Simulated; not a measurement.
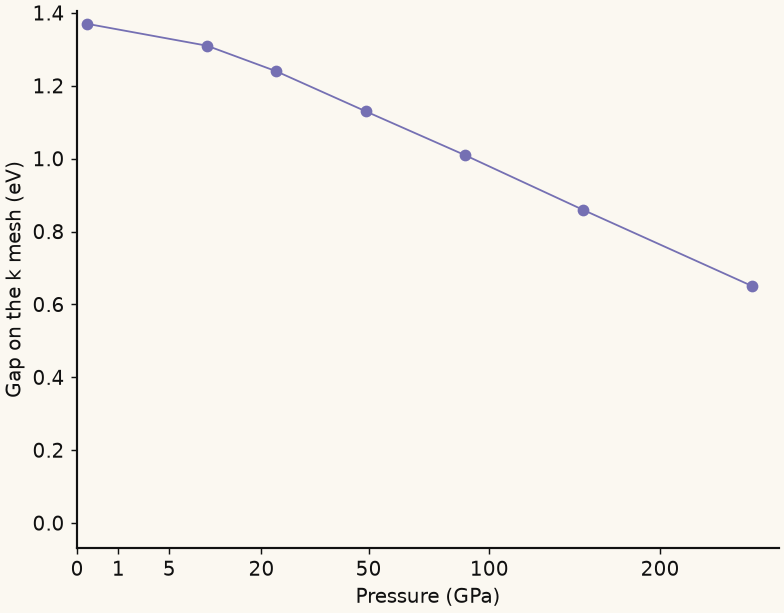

Smallest gap on the k mesh (the pressure axis goes as the square root).

System: zincblende BAs, space group F-43m, 2 atoms in the primitive cell; at the first point, cubic a = 4.784 Å, relaxed at zero pressure beforehand. The cell is squeezed uniformly and kept in this structure, whether or not it stays the stable one. Level of theory: r2SCAN, all-electron LAPW, no spin polarisation, no spin-orbit coupling, 15×15×15 k mesh, Fermi-Dirac smearing of 0.05 eV.

Question: How does the gap change along the series?

Answer: The gap falls from 1.37 eV at 0.1 GPa to 0.65 eV at 268 GPa.

| pressure | gap (eV) | V/V0 |
| --- | --- | --- |
| 0.1 GPa | 1.37 | 1.00 |
| 10 GPa | 1.31 | 0.94 |
| 23 GPa | 1.24 | 0.88 |
| 49 GPa | 1.13 | 0.80 |
| 88 GPa | 1.01 | 0.72 |
| 150 GPa | 0.86 | 0.64 |
| 268 GPa | 0.65 | 0.55 |

Spin-orbit coupling is left out, which matters for As. LDA, GGA and most meta-GGA functionals understate gaps. A mesh with an odd division misses points of the zone boundary, where band edges can lie.

Run times: 7 timed runs behind this (inputs of 2 atoms) needed 39 to 48 s of wall time each (median 39 s), on one thread of Arm Neoverse V1. Launch command: `dft run input.yaml --threads 1 --pin off --max-ram 2048MiB --backend cpu --events-out ev --progress --plain --runs-dir out`. The hosts were shared, and the program was a development build.
